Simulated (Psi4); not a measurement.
# Be2H4O2 ((HBe-mu-OH)2): r2SCAN/6-311+G(d,p)

Aim: the vertical singlet–triplet gap of Be2H4O2 ((HBe-mu-OH)2) at r2SCAN/6-311+G**, from 2 runs. 

The results are computed with Psi4 1.11.

3 further runs of the same task are left out: 2 that didn't finish, 1 set aside as unsound or not needed.

### 1 The molecule

Be2H4O2 has 8 atoms, charge 0, and is taken as a singlet. The shape comes from GFN2-xTB, which is rough for such elements, and wasn't checked as a minimum.

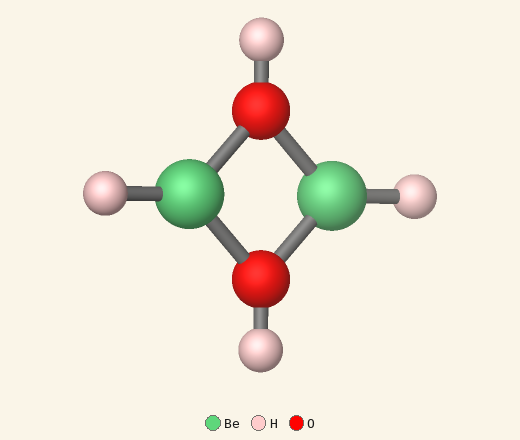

Viewed from a chosen angle; beryllium green, hydrogen pink, oxygen red.

### 2 The energy at r2SCAN/6-311+G(d,p)

calc.in reads:

```
memory 1600 mb

molecule molecule1 {
  0 1
  Be    -0.787650     0.486090     0.595720
  H     -1.714990     1.037580     1.295880
  O     -0.578040     0.228490    -0.947650
  Be     0.787800    -0.487220    -0.595490
  H      1.697460    -1.070810    -1.292530
  O      0.586650    -0.212280     0.945650
  H     -1.066750     0.408030    -1.742090
  H      1.075530    -0.389870     1.740500
  symmetry c1
}

set {
  basis 6-311+G**
  puream true
  e_convergence 1e-09
  d_convergence 1e-08
  scf_type pk
  dft_radial_points 99
  dft_spherical_points 590
}

energy("r2scan")
```

Launch:

```bash
$ psi4 -i calc.in -o calc.out -n 1
```

calc.out:

```text
[...]
  Running in c1 symmetry.
[...]
  Nuclear repulsion =   88.623437303534701
[...]
  Multiplicity = 1
[...]
  Nalpha       = 14
  Nbeta        = 14
[...]
    Number of basis functions: 112
[...]
   @RKS iter   1:  -181.95745272929852   -4.44975e-01   1.05899e-02 ADIIS/DIIS
[...]
   @RKS iter  11:  -182.47245307722116   -1.08002e-12   2.32484e-09 DIIS
[...]
    Orbital Energies [Eh]
    ---------------------
    Doubly Occupied:
       1A    -18.983076     2A    -18.982934     3A     -3.905096
       4A     -3.904898     5A     -1.009170     6A     -0.981337
       7A     -0.584649     8A     -0.478783     9A     -0.399092
      10A     -0.386019    11A     -0.367397    12A     -0.319183
      13A     -0.273047    14A     -0.254851
[...]
  @RKS Final Energy:  -182.47245307722116
   => Energetics <=
    Nuclear Repulsion Energy =             88.6234373035347005
    One-Electron Energy =                -424.5596221848286405
    Two-Electron Energy =                 177.9785133450132264
    DFT Exchange-Correlation Energy =     -24.5147815409404686
    Empirical Dispersion Energy =           0.0000000000000000
    VV10 Nonlocal Energy =                  0.0000000000000000
    Total Energy =                       -182.4724530772211608
[...]
 Multipole Moments:
 ------------------------------------------------------------------------------------
     Multipole            Electronic (a.u.)      Nuclear  (a.u.)        Total (a.u.)
 ------------------------------------------------------------------------------------
 L = 1.  Multiply by 2.5417464519 to convert [e a0] to [Debye]
 Dipole X            :          0.0239120           -0.0127556            0.0111564
 Dipole Y            :          0.0399216           -0.0209617            0.0189599
 Dipole Z            :         -0.0032666            0.0023820           -0.0008846
 Magnitude           :                                                    0.0220165
[...]
```

Wall time 78 s (1 thread of Intel Xeon Platinum 8259CL at 2.50GHz (Skylake/Cascade Lake), shared host); peak memory 0.65 GiB.

### 3 The triplet: energy and forces at U-r2SCAN/6-311+G(d,p)

run.py reads:

```python
import psi4

psi4.set_memory(1600000000)
psi4.set_num_threads(1)
psi4.set_output_file('output.dat', False)

molecule = psi4.geometry("""
0 3
Be    -0.787650     0.486090     0.595720
H     -1.714990     1.037580     1.295880
O     -0.578040     0.228490    -0.947650
Be     0.787800    -0.487220    -0.595490
H      1.697460    -1.070810    -1.292530
O      0.586650    -0.212280     0.945650
H     -1.066750     0.408030    -1.742090
H      1.075530    -0.389870     1.740500
symmetry c1
""")

options = {'basis': '6-311+G**', 'reference': 'uks', 'puream': True, 'e_convergence': 1e-09, 'd_convergence': 1e-08, 'scf_type': 'pk', 'dft_radial_points': 99, 'dft_spherical_points': 590, 'maxiter': 200}
psi4.set_options(options)

e_tot, wfn = psi4.gradient('r2scan', return_wfn=True)
psi4.oeprop(wfn, 'MAYER_INDICES', 'WIBERG_LOWDIN_INDICES', 'LOWDIN_CHARGES')
print('gradient / Eh bohr^-1')
print(e_tot.np.round(6))
print(f'energy = {wfn.energy():.10f} Eh')
```

Launch:

```bash
$ python run.py
```

output.dat:

```text
[...]
  Running in c1 symmetry.
[...]
  Nuclear repulsion =   88.623437303534701
[...]
  Multiplicity = 3
[...]
  Nalpha       = 15
  Nbeta        = 13
[...]
    Number of basis functions: 112
[...]
   @UKS iter   1:  -181.60836533652278   -9.58875e-02   1.12211e-02 ADIIS/DIIS
[...]
   @UKS iter  19:  -182.23379000549991   -1.03086e-10   7.04240e-09 DIIS
[...]
   @S^2 Observed:                2.003971542E+00
[...]
    Orbital Energies [Eh]
    ---------------------
    Alpha Occupied:
       1A    -18.995306     2A    -18.995121     3A     -3.941010
       4A     -3.933329     5A     -1.019282     6A     -0.991960
       7A     -0.592397     8A     -0.487698     9A     -0.451112
      10A     -0.401780    11A     -0.398061    12A     -0.375410
      13A     -0.326117    14A     -0.311202    15A     -0.058918
    Alpha Virtual:
      16A     -0.030442    17A     -0.015394    18A     -0.000297
      19A      0.017216    20A      0.033098    21A      0.035385
      22A      0.040214    23A      0.065764    24A      0.065977
      25A      0.067513    26A      0.082440    27A      0.085202
[...]
  @UKS Final Energy:  -182.23379000549991
   => Energetics <=
    Nuclear Repulsion Energy =             88.6234373035347005
    One-Electron Energy =                -423.8304866611796342
    Two-Electron Energy =                 177.3783764159662439
    DFT Exchange-Correlation Energy =     -24.4051170638212547
    Empirical Dispersion Energy =           0.0000000000000000
    VV10 Nonlocal Energy =                  0.0000000000000000
    Total Energy =                       -182.2337900054999125
[...]
 Multipole Moments:
 ------------------------------------------------------------------------------------
     Multipole            Electronic (a.u.)      Nuclear  (a.u.)        Total (a.u.)
 ------------------------------------------------------------------------------------
 L = 1.  Multiply by 2.5417464519 to convert [e a0] to [Debye]
 Dipole X            :          0.2517034           -0.0127556            0.2389478
 Dipole Y            :         -0.1243063           -0.0209617           -0.1452679
 Dipole Z            :         -0.1799061            0.0023820           -0.1775241
 Magnitude           :                                                    0.3312305
[...]
  -Total Gradient:
     Atom            X                  Y                   Z
    ------   -----------------  -----------------  -----------------
       1       -0.032346241136     0.018379366257     0.023990448878
       2        0.040591980271    -0.023975106780    -0.030607491789
       3       -0.005616544481     0.003875009754     0.007325697610
       4        0.023744909561    -0.015109225734    -0.017612183476
       5       -0.018044097756     0.011378643587     0.013758039829
       6       -0.007644948848     0.004720072841     0.002486205816
       7        0.002082079103    -0.000500837511     0.004086437879
       8       -0.002733717745     0.001194118860    -0.003459939469
[...]
```

On the terminal:

```text
gradient / Eh bohr^-1
[[-0.032346  0.018379  0.02399 ]
 [ 0.040592 -0.023975 -0.030607]
 [-0.005617  0.003875  0.007326]
 [ 0.023745 -0.015109 -0.017612]
 [-0.018044  0.011379  0.013758]
 [-0.007645  0.00472   0.002486]
 [ 0.002082 -0.000501  0.004086]
 [-0.002734  0.001194 -0.00346 ]]
energy = -182.2337900055 Eh
```

Run time: 3.4 min. Hardware: 1 thread of Intel Xeon Platinum 8259CL at 2.50GHz (Skylake/Cascade Lake), shared host; peak memory 0.65 GiB.

### 4 Results

Level: r2SCAN/6-311+G**.

| quantity | value |
| --- | --- |
| singlet: total energy | -182.47245 Eh |
| singlet: dipole moment | 0.06 D |
| singlet: HOMO energy | -6.93 eV |
| singlet: LUMO energy | -0.12 eV |
| singlet: HOMO–LUMO gap | 6.81 eV |
| triplet: total energy | -182.23379 Eh |
| triplet: dipole moment | 0.84 D |
| triplet: HOMO energy (highest over α and β) | -1.60 eV |
| triplet: ⟨S²⟩ | 2.004 |
| triplet: largest force on an atom | 2.890 eV/Å |
| vertical energy of the triplet above the singlet | 6.494 eV |

At this shape the triplet lies 6.49 eV (150 kcal/mol) above the singlet.
